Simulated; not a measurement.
**Cs on Ag(111): change of the work function**

How does one ordered layer of Cs (fcc site) change the work function of Ag(111), and what dipole does each adsorbate carry?

Calculated with an electronic-structure code; plane-wave DFT, PBE, built-in PAW.

### 1. The structure

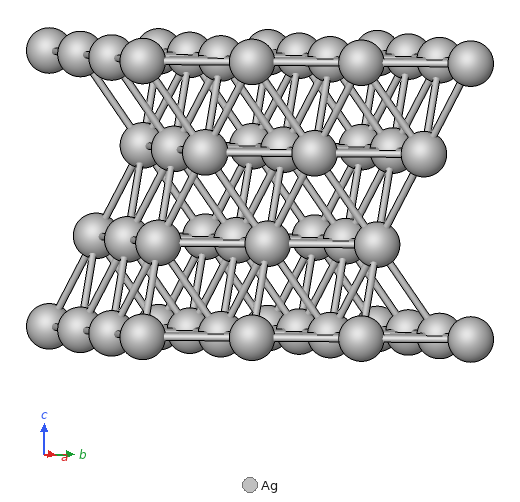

The cell as given, from the side, with the c axis up (silver light grey). 3×3×1 cells are drawn. Some periodic images of atoms are drawn too.

The cell holds 4 atoms: 4 Ag. Cell: a = 2.892 Å, b = 2.892 Å, c = 25.084 Å, α = 90.0°, β = 90.0°, γ = 60.0°. Vacuum lies along c.

### 2. The clean slab

The bare slab comes first, as the zero from which every change is counted. The two lowest layers are held at bulk places and the upper ones relax. The dipole correction removes the false field that a one-sided slab makes across the periodic vacuum, so each face gets a flat vacuum level of its own.

Contents of input.yaml:

```yaml
crystal:
  lattice:
    - [2.8920667351, 0.0, 0.0]
    - [1.4460333675, 2.504603262, 0.0]
    - [0.0, 0.0, 25.084087803]
  atoms:
    - { symbol: Ag, position: [0.0, 0.0, 0.3587931947] }
    - { symbol: Ag, position: [0.3333333333, 0.3333333333, 0.4529310649] }
    - { symbol: Ag, position: [0.6666666667, 0.6666666667, 0.5470689351] }
    - { symbol: Ag, position: [0.0, 0.0, 0.6412068053] }
kpoints:
  mp_grid: { grid: [12, 12, 1] }
hamiltonian:
  xc: pbe
scf:
  occupations: { method: fermi_dirac, width: 0.1 }
  convergence: { dr2_threshold: 1.0e-08 }
efield:
  axis: 3
  dipole_correction: true
  ramp_position: 0.97
  ramp_width: 0.06
relax:
  f_tol: 0.02
  max_steps: 60
  constraints: [{ sites: [0, 1] }]
output:
  write_potential: true
  write_density: true
  volumetric_format: npy
```

Command:

```console
$ dft run input.yaml --threads 4 --pin off --max-ram 6144MiB --backend cpu --events-out ev --progress --plain --runs-dir out
```

Numbers of over 12 decimals in the logs are rounded to 6 here.

The program printed:

```text
Engine: dft, x86_64-unknown-linux-gnu
Pseudopotentials: kind: paw
Pseudopotential: Ag, paw, valence charge 19, recommended cutoff 420 eV (normal), Ag.paw
Functional definition: PBE
  parameter kappa = 0.804
  parameter beta = 0.066725
  exchange = pbe_x(kappa = kappa, mu = beta*pi^2/3)
  correlation = pbe_c(beta = beta)
Crystal: 4 atoms, lattice volume = 181.696 Å³
Basis set: ecut = 420 eV, 3551 PW (Γ), exchange–correlation on 40×40×360 points (8 copies of the dense FFT grid, shifted against one another)
Bands: 46, of which v1, the nominal top of the filled ones, is band 38 counted from 1 (37 counted from 0)
Symmetry: 6 space group operations
k-points: 19 of 144 (time reversal used)
Non-local potential: Ag, projectors of the file, l = 0: 3, l = 1: 2, l = 2: 2, l = 3: 1
PAW form: soft (Blöchl's): semilocal exchange-correlation on the pseudo side does not see the compensation charge
PAW one-centre angular grid: Ag, 590 points (default); XC on 64 Gauss nodes
Initial density: superposition of atomic densities (neutral atoms: chi_scale 0, normalization atom), corrected by the library's trained network
Initial wavefunctions: pseudopotential atomic-orbital guess
Functional: x = pbe(κ = 0.804, μ = 0.219515), c = pbe(β = 0.066725)
SCF iter   1: F=—  HF=-30361.536039 eV  |F-HF|=—  |Δ(HF+E_count)|=         —  Δρ=1.43e-3  dr2=2.13e-2  ethr=1.77e-3  p=0.000 e·Å  D=2.60e-13 V/Å  ΔV_dip=-0.00 eV  dr2_dipole=1.52e-9  V_vac-E_F(+/−)=4.39/4.39 eV  ⟨swp⟩=7.4  Hψ=3672  notcnv=0  defer=12
efield: sawtooth ramp at fractional position 0.9700 (set: `efield.ramp_position`, or a place that a band, a saddle search or an elastic batch's reference lends), width 0.0600; the density the first Hamiltonian is built on has a dipole p = 0.000 e·Å; the dipole correction subtracts the counter field D = 2.60e-13 V/Å, which shifts the + side's vacuum level by -0.00 eV against the − side's; the planar-averaged density in the ramp window peaks in size at 3.3e-6 e/Å³
preconditioner: auto → LDOS  [metal: Δε(μ)=0.132 eV  Ē_g=9.346 eV  σ=0.100 eV  W_gap=0.32  n_scr=18 (ndim 8)  ℏωp=18.3 eV  f_vac=0.583  D(μ)=0.82/eV (n_scr^D=6)  β→1.0]
SCF iter   2: F=—  HF=-30361.540487 eV  |F-HF|=—  |Δ(HF+E_count)|=   4.45e-3  Δρ=1.71e-3  dr2=1.09e-2  ethr=2.80e-5  p=-0.000 e·Å  D=-9.71e-6 V/Å  ΔV_dip=0.00 eV  dr2_dipole=2.65e-10  V_vac-E_F(+/−)=4.43/4.43 eV  ⟨swp⟩=2.2  Hψ=1740  notcnv=0  defer=25
SCF iter   3: F=—  HF=-30361.538903 eV  |F-HF|=—  |Δ(HF+E_count)|=   1.58e-3  Δρ=5.15e-4  dr2=3.95e-4  ethr=1.43e-5  p=-0.000 e·Å  D=-2.42e-6 V/Å  ΔV_dip=0.00 eV  dr2_dipole=6.35e-10  V_vac-E_F(+/−)=4.45/4.45 eV  ⟨swp⟩=2.0  Hψ=1312  notcnv=0  defer=25
SCF iter   4: F=—  HF=-30361.538836 eV  |F-HF|=—  |Δ(HF+E_count)|=   6.70e-5  Δρ=7.08e-5  dr2=1.22e-5  ethr=5.20e-7  p=-0.000 e·Å  D=-1.66e-6 V/Å  ΔV_dip=0.00 eV  dr2_dipole=2.22e-10  V_vac-E_F(+/−)=4.45/4.45 eV  ⟨swp⟩=3.2  Hψ=1672  notcnv=0  defer=25
SCF iter   5: F=—  HF=-30361.538841 eV  |F-HF|=—  |Δ(HF+E_count)|=   4.57e-6  Δρ=2.65e-5  dr2=1.77e-6  ethr=1.60e-8  p=-0.000 e·Å  D=-6.24e-8 V/Å  ΔV_dip=0.00 eV  dr2_dipole=2.13e-12  V_vac-E_F(+/−)=4.45/4.45 eV  ⟨swp⟩=2.6  Hψ=1527  notcnv=0  defer=25
SCF iter   6: F=—  HF=-30361.538866 eV  |F-HF|=—  |Δ(HF+E_count)|=   2.56e-5  Δρ=9.20e-6  dr2=1.40e-7  ethr=2.33e-9  p=0.000 e·Å  D=9.55e-8 V/Å  ΔV_dip=-0.00 eV  dr2_dipole=5.77e-13  V_vac-E_F(+/−)=4.46/4.46 eV  ⟨swp⟩=2.2  Hψ=1219  notcnv=0  defer=25
SCF iter   7: F=—  HF=-30361.538866 eV  |F-HF|=—  |Δ(HF+E_count)|=   3.58e-8  Δρ=3.14e-6  dr2=2.09e-8  ethr=1.84e-10  p=0.000 e·Å  D=3.04e-8 V/Å  ΔV_dip=-0.00 eV  dr2_dipole=6.05e-13  V_vac-E_F(+/−)=4.46/4.46 eV  ⟨swp⟩=2.4  Hψ=1593  notcnv=0  defer=25
SCF iter   8: F=-30361.538866 eV  HF=-30361.538866 eV  |F-HF|=2.71e-9  |Δ(HF+E_count)|=   5.29e-9  Δρ=6.78e-7  dr2=5.64e-10  ethr=1.32e-11  p=-0.000 e·Å  D=-6.97e-9 V/Å  ΔV_dip=0.00 eV  dr2_dipole=1.63e-14  V_vac-E_F(+/−)=4.46/4.46 eV  ⟨swp⟩=8.7  Hψ=5215  notcnv=0
SCF 1 converged in 8 iterations: F = -30361.538866 eV  dr2 = 5.64e-10
  greatest PAW one-centre occupation: 1.000 electrons in one spin orbital (limit 2), on the Ag atom at site 1 (counted from 0), in its partial waves of l = 0
relax step   1: F+E_penalty+E_count = -30361.53886649 eV  Δ(F+E_penalty+E_count) = +0.000e0 eV  max|allowed force component| = 1.394e-1 eV/Å  Δτ_max = 0.0000 Å  (8 SCF iters, accepted)
Initial density: handed on by an earlier stage of this run
Initial wavefunctions: those handed on with the density
iter 1 solved again at ethr=1.65e-5 eV; its pass at ethr=3.10e-3 eV (dr2=1.25e-2 eV) is discarded
SCF iter   1: F=—  HF=-30361.545711 eV  |F-HF|=—  |Δ(HF+E_count)|=         —  Δρ=2.56e-3  dr2=1.12e-2  ethr=1.65e-5  p=-0.000 e·Å  D=-2.73e-8 V/Å  ΔV_dip=0.00 eV  dr2_dipole=8.08e-5  V_vac-E_F(+/−)=4.45/4.45 eV  ⟨swp⟩=2.0  Hψ=3443  notcnv=0  defer=33
efield: sawtooth ramp at fractional position 0.9700 (set: `efield.ramp_position`, or a place that a band, a saddle search or an elastic batch's reference lends), width 0.0600; the density the first Hamiltonian is built on has a dipole p = -0.000 e·Å; the dipole correction subtracts the counter field D = -2.73e-8 V/Å, which shifts the + side's vacuum level by +0.00 eV against the − side's; the planar-averaged density in the ramp window peaks in size at 6.5e-7 e/Å³
preconditioner: auto → LDOS  [metal: Δε(μ)=0.209 eV  Ē_g=9.267 eV  σ=0.100 eV  W_gap=0.48  n_scr=18 (ndim 8)  ℏωp=18.3 eV  f_vac=0.579  D(μ)=0.92/eV (n_scr^D=6)  β→1.0]
SCF iter   2: F=—  HF=-30361.545729 eV  |F-HF|=—  |Δ(HF+E_count)|=   1.82e-5  Δρ=2.20e-3  dr2=1.62e-2  ethr=1.47e-5  p=0.001 e·Å  D=1.26e-3 V/Å  ΔV_dip=-0.03 eV  dr2_dipole=1.53e-3  V_vac-E_F(+/−)=4.40/4.43 eV  ⟨swp⟩=2.1  Hψ=1485  notcnv=0  defer=33
SCF iter   3: F=—  HF=-30361.542237 eV  |F-HF|=—  |Δ(HF+E_count)|=   3.49e-3  Δρ=4.16e-4  dr2=3.20e-4  ethr=1.47e-5  p=-0.002 e·Å  D=-1.87e-3 V/Å  ΔV_dip=0.05 eV  dr2_dipole=4.02e-5  V_vac-E_F(+/−)=4.49/4.44 eV  ⟨swp⟩=2.0  Hψ=1399  notcnv=0  defer=33
SCF iter   4: F=—  HF=-30361.542206 eV  |F-HF|=—  |Δ(HF+E_count)|=   3.17e-5  Δρ=2.30e-4  dr2=1.11e-4  ethr=4.21e-7  p=-0.001 e·Å  D=-1.01e-3 V/Å  ΔV_dip=0.03 eV  dr2_dipole=2.24e-7  V_vac-E_F(+/−)=4.47/4.44 eV  ⟨swp⟩=2.2  Hψ=1528  notcnv=0  defer=33
SCF iter   5: F=—  HF=-30361.542194 eV  |F-HF|=—  |Δ(HF+E_count)|=   1.19e-5  Δρ=3.25e-5  dr2=3.43e-6  ethr=1.46e-7  p=-0.001 e·Å  D=-1.14e-3 V/Å  ΔV_dip=0.03 eV  dr2_dipole=7.57e-7  V_vac-E_F(+/−)=4.47/4.44 eV  ⟨swp⟩=2.0  Hψ=1327  notcnv=0  defer=33
SCF iter   6: F=—  HF=-30361.542212 eV  |F-HF|=—  |Δ(HF+E_count)|=   1.83e-5  Δρ=1.26e-5  dr2=3.00e-7  ethr=4.51e-9  p=-0.001 e·Å  D=-1.17e-3 V/Å  ΔV_dip=0.03 eV  dr2_dipole=8.74e-9  V_vac-E_F(+/−)=4.47/4.44 eV  ⟨swp⟩=2.0  Hψ=1297  notcnv=0  defer=33
SCF iter   7: F=—  HF=-30361.542212 eV  |F-HF|=—  |Δ(HF+E_count)|=   9.44e-8  Δρ=3.85e-6  dr2=3.51e-8  ethr=3.94e-10  p=-0.001 e·Å  D=-1.17e-3 V/Å  ΔV_dip=0.03 eV  dr2_dipole=2.80e-12  V_vac-E_F(+/−)=4.47/4.44 eV  ⟨swp⟩=2.0  Hψ=1501  notcnv=0  defer=33
SCF iter   8: F=-30361.542212 eV  HF=-30361.542212 eV  |F-HF|=2.99e-9  |Δ(HF+E_count)|=   2.52e-8  Δρ=8.95e-7  dr2=1.21e-9  ethr=1.32e-11  p=-0.001 e·Å  D=-1.16e-3 V/Å  ΔV_dip=0.03 eV  dr2_dipole=2.58e-11  V_vac-E_F(+/−)=4.47/4.44 eV  ⟨swp⟩=9.0  Hψ=5307  notcnv=0
SCF 2 converged in 8 iterations: F = -30361.542212 eV  dr2 = 1.21e-9
relax step   2: F+E_penalty+E_count = -30361.54221217 eV  Δ(F+E_penalty+E_count) = -3.346e-3 eV  max|allowed force component| = 5.879e-2 eV/Å  Δτ_max = 0.1208 Å  (8 SCF iters, accepted)
SCF iter   1: F=—  HF=-30361.543996 eV  |F-HF|=—  |Δ(HF+E_count)|=         —  Δρ=9.71e-4  dr2=1.77e-3  ethr=2.01e-5  p=-0.001 e·Å  D=-1.16e-3 V/Å  ΔV_dip=0.03 eV  dr2_dipole=5.25e-5  V_vac-E_F(+/−)=4.48/4.45 eV  ⟨swp⟩=3.8  Hψ=2048  notcnv=0  defer=33
efield: sawtooth ramp at fractional position 0.9700 (set: `efield.ramp_position`, or a place that a band, a saddle search or an elastic batch's reference lends), width 0.0600; the density the first Hamiltonian is built on has a dipole p = -0.001 e·Å; the dipole correction subtracts the counter field D = -1.16e-3 V/Å, which shifts the + side's vacuum level by +0.03 eV against the − side's; the planar-averaged density in the ramp window peaks in size at 7.8e-7 e/Å³
preconditioner: auto → LDOS  [metal: Δε(μ)=0.206 eV  Ē_g=9.288 eV  σ=0.100 eV  W_gap=0.47  n_scr=18 (ndim 8)  ℏωp=18.3 eV  f_vac=0.581  D(μ)=0.89/eV (n_scr^D=6)  β→1.0]
SCF iter   2: F=—  HF=-30361.544014 eV  |F-HF|=—  |Δ(HF+E_count)|=   1.81e-5  Δρ=9.28e-4  dr2=2.53e-3  ethr=2.33e-6  p=-0.002 e·Å  D=-1.70e-3 V/Å  ΔV_dip=0.04 eV  dr2_dipole=3.84e-5  V_vac-E_F(+/−)=4.50/4.46 eV  ⟨swp⟩=2.7  Hψ=1897  notcnv=0  defer=33
SCF iter   3: F=—  HF=-30361.543440 eV  |F-HF|=—  |Δ(HF+E_count)|=   5.74e-4  Δρ=1.90e-4  dr2=6.10e-5  ethr=2.33e-6  p=-0.001 e·Å  D=-6.14e-4 V/Å  ΔV_dip=0.02 eV  dr2_dipole=4.87e-6  V_vac-E_F(+/−)=4.47/4.45 eV  ⟨swp⟩=2.0  Hψ=1396  notcnv=0  defer=33
SCF iter   4: F=—  HF=-30361.543423 eV  |F-HF|=—  |Δ(HF+E_count)|=   1.78e-5  Δρ=8.92e-5  dr2=1.40e-5  ethr=8.03e-8  p=-0.001 e·Å  D=-8.67e-4 V/Å  ΔV_dip=0.02 eV  dr2_dipole=8.59e-9  V_vac-E_F(+/−)=4.47/4.45 eV  ⟨swp⟩=2.5  Hψ=1546  notcnv=0  defer=33
SCF iter   5: F=—  HF=-30361.543428 eV  |F-HF|=—  |Δ(HF+E_count)|=   5.44e-6  Δρ=1.46e-5  dr2=9.75e-7  ethr=1.84e-8  p=-0.001 e·Å  D=-8.27e-4 V/Å  ΔV_dip=0.02 eV  dr2_dipole=2.55e-7  V_vac-E_F(+/−)=4.47/4.45 eV  ⟨swp⟩=2.0  Hψ=1332  notcnv=0  defer=33
SCF iter   6: F=—  HF=-30361.543462 eV  |F-HF|=—  |Δ(HF+E_count)|=   3.41e-5  Δρ=4.76e-6  dr2=6.34e-8  ethr=1.28e-9  p=-0.001 e·Å  D=-8.00e-4 V/Å  ΔV_dip=0.02 eV  dr2_dipole=9.80e-9  V_vac-E_F(+/−)=4.47/4.45 eV  ⟨swp⟩=2.0  Hψ=1200  notcnv=0  defer=33
SCF iter   7: F=—  HF=-30361.543462 eV  |F-HF|=—  |Δ(HF+E_count)|=   2.80e-8  Δρ=1.89e-6  dr2=1.05e-8  ethr=1.32e-11  p=-0.001 e·Å  D=-7.97e-4 V/Å  ΔV_dip=0.02 eV  dr2_dipole=1.63e-11  V_vac-E_F(+/−)=4.47/4.45 eV  ⟨swp⟩=9.1  Hψ=5612  notcnv=0
SCF iter   8: F=-30361.543462 eV  HF=-30361.543462 eV  |F-HF|=9.75e-10  |Δ(HF+E_count)|=   4.10e-9  Δρ=4.65e-7  dr2=2.72e-10  ethr=1.32e-11  p=-0.001 e·Å  D=-7.96e-4 V/Å  ΔV_dip=0.02 eV  dr2_dipole=9.85e-14  V_vac-E_F(+/−)=4.47/4.45 eV  ⟨swp⟩=8.2  Hψ=5047  notcnv=0
SCF 3 converged in 8 iterations: F = -30361.543462 eV  dr2 = 2.72e-10
relax step   3: F+E_penalty+E_count = -30361.54346218 eV  Δ(F+E_penalty+E_count) = -1.250e-3 eV  max|allowed force component| = 3.526e-3 eV/Å  Δτ_max = 0.0437 Å  (8 SCF iters, accepted)
NSCF: frozen V_eff on 19 k-points
the band table was solved once a step of the walk had ended and its energy, with any forces and stress, was formed, with the checks that follow a solve (4634 applications of the Hamiltonian). They found nothing against the state; the energy, forces and stress were not computed again (output.eigenvalues in the input reference)
SCF converged after 8 iterations
Free energy (F): -30361.543462 eV
Harris-Foulkes:  -30361.543462 eV  (|F-HF|=9.75e-10)
Internal energy: -30361.511446 eV  (E = F + TS)
E sigma→0 (E₀):  -30361.527454 eV
Entropy (-TS):   -0.032016 eV (-8.004 meV/atom)
Fermi energy:    3.774940 eV
Dipole field:    D = -0.000797 V/Å  (p = -0.000800 e·Å, saw-weighted, corrected)
Work function:   Φ+ = 4.4694 eV   Φ− = 4.4494 eV
Levels:          The Fermi level and band energies are counted from a zero that moves with the ramp; work functions are not
--- Per-component energies (eV) ---
  E_band       = -1960.547775
  E_kinetic    = 2109.099075
  E_local      = -128020.276693  (includes V_loc(G=0)·N_el)
  E_nonlocal   = 320.756909
  E_hartree    = 63107.808708
  E_xc         = -738.272181
  E_vxc        = -937.843934  (∫ρ·V_xc dr)
  E_paw        = -15609.056264  (= ΣΔE_a)
  E_vpaw       = -1647.903650  (= ΣTr[D̂ρ^β])
  E_aug_tail   = 0.001306  (compensation charges beyond the density's cutoff)
  E_efield     = 0.000000  (sawtooth field / dipole correction)
  E_vefield    = 0.001582  (∫n·V_field dr)
  E_ewald      = 48468.427694
  E_smearing   = -0.032016  (= −TS)
  E_closure    = -0.000000  (closes the sum)
  Σ components = -30361.543462   (vs F -30361.543462, Δ=0.00e0)
--- Forces (eV/Å), atoms counted from 1 ---
  atom   1  Ag    -0.00000000     0.00000000    -0.13252267
  atom   2  Ag     0.00000000    -0.00000000     0.12981904
  atom   3  Ag    -0.00000000    -0.00000000     0.00352622
  atom   4  Ag    -0.00000000     0.00000000    -0.00082127
  max |Σ_I F_I| component: 1.31e-6 eV/Å
--- Band table (eV; the first three rows and the last of 19) ---
  k-point 0: bands = [... 34 lower, 0.3804, 0.4880, 0.4880, 0.7234, 0.7234, 2.7357, 3.9494, 7.7601, ... 4 higher]
  k-point 1: bands = [... 34 lower, 0.3192, 0.4035, 0.4876, 0.7293, 1.0045, 3.0032, 4.3438, 7.8970, ... 4 higher]
  k-point 2: bands = [... 34 lower, 0.1786, 0.4121, 0.4831, 0.7430, 1.5725, 3.6517, 5.3129, 8.3086, ... 4 higher]
  k-point 18: bands = [... 34 lower, 0.6631, 0.6714, 7.1502, 7.3285, 7.3357, 8.0731, 8.0825, 8.4313, ... 4 higher]
--- Relaxed structure (3 steps of the walk, 3 accepted, 0 SCFs on fresh bases) ---
  F+E_penalty+E_count = -30361.54346218 eV   max|allowed force component| = 3.526e-3 eV/Å
  atoms:
    - { symbol: Ag, position: [0.0, 0.0, 0.3587931947] }
    - { symbol: Ag, position: [0.333333, 0.333333, 0.452931] }
    - { symbol: Ag, position: [0.666667, 0.666667, 0.548158] }
    - { symbol: Ag, position: [2.5445411667508047e-18, -1.1400014543183414e-18, 0.644283] }
```

Run time: 2.8 s. Hardware: 4 threads of AMD EPYC 9R45, shared host; peak memory 0.57 GiB; 10 s of CPU time.

The steps of the relaxation:

```csv
step,energy less that of the first step (eV),largest force component (eV/Å)
1,0.0000,0.1394
2,-0.0033,0.0588
3,-0.0046,0.0035
```

Forces are held to the 6 operations that the run works with; a distortion that breaks them can't arise in this run.

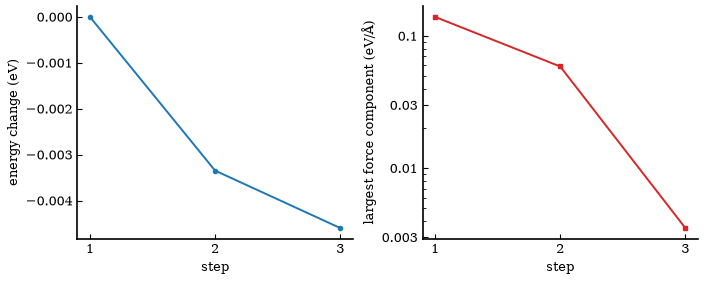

Energy and largest force along the relaxation.

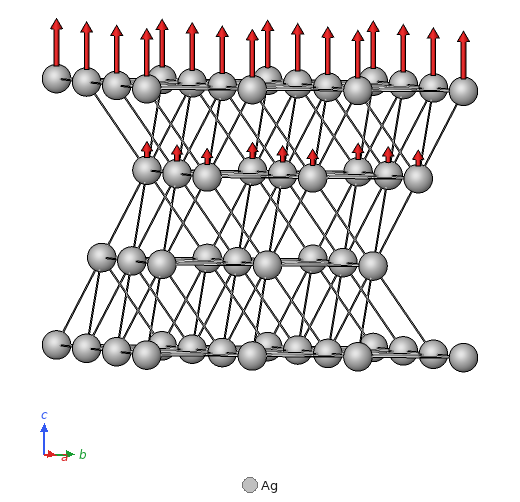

Displacements in the relaxation, exaggerated; the longest in the cell stands for 0.08 Å. 3×3×1 cells are drawn. Some periodic images of atoms are drawn too.

The atoms that moved most (Å):

```csv
atom,dx,dy,dz,length
Ag4,0.000,0.000,0.077,0.077
Ag3,0.000,0.000,0.027,0.027
```

This step gave:

* energy at zero smearing: -30361.5275 eV
* work function, upper face: 4.469 eV
* dipole along the normal: -8.00e-4 e·Å

Running mean over 2.361 Å of the planar mean; the ramp of the sawtooth is left out. The electron's electrostatic potential energy less the Fermi level by z:

```csv
z (Å),electron's electrostatic potential energy less the Fermi level (eV)
4,4.45
5,4.44
6,4.38
7,3.48
8,-2.25
9,-5.85
10,-6.03
11,-6.05
12,-5.92
13,-5.89
14,-5.97
15,-5.68
16,-5.86
17,-3.28
18,2.97
19,4.36
20,4.46
21,4.47
22,4.47
```

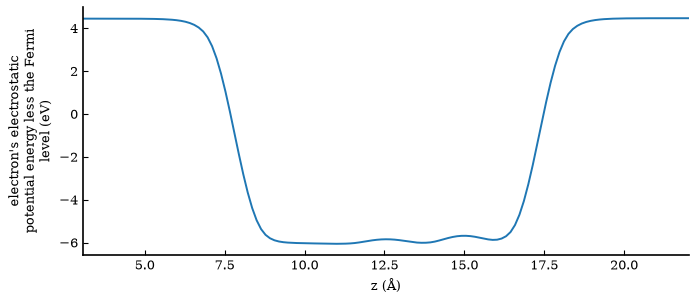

Electron's electrostatic potential energy less the Fermi level, plotted against z.

The relaxation took 3 steps and lowered the energy by 0.0046 eV; the largest force on the free atoms ends at 0.0035 eV/Å.

The work function of the upper face is 4.47 eV.

[end of part 1 of 2]

[Logs are printed without paths, hosts, clocks, repeated set-up lines and the standing remarks that a program may print on its own settings, such as how far it seeks lower states.]

[Hosts, paths, dates, database ids (printed as entryN), source tags and the programs' standing remarks are cut or masked in the printed files.]

[Maps of the electrostatic potential energy from the program leave out the sawtooth potential of an applied field or a dipole correction, so their vacuum need not be flat; planar profiles and work functions include it.]
